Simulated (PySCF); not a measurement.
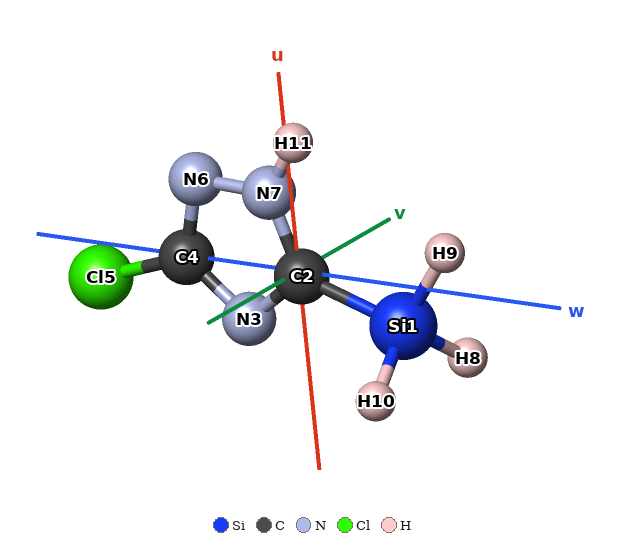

The lines u, v and w are the principal axes of the static dipole polarisability. The computed structure is the end point of a PBE0-D3(BJ)/def2-SVP optimisation. No frequency run is at hand to confirm it as a minimum. Level of theory: CAM-B3LYP/def2-SVPD (PySCF 2.14.0).

> Along which axis is the molecule most polarisable, and along which least?

Most along w (nearly parallel to the N6–N7 bond), least along v.

> Give the three principal values.

u 78.8, v 59.1, w 113.7 bohr³; mean 83.9, anisotropy 47.9 bohr³.

Cost: a run of the TDDFT CAM-B3LYP/def2-SVPD calculation behind this (11 atoms in its input) took 2.3 min of wall time on one thread of Arm Neoverse V1, with a peak memory of 0.97 GiB. The host was shared, so the time is rough.
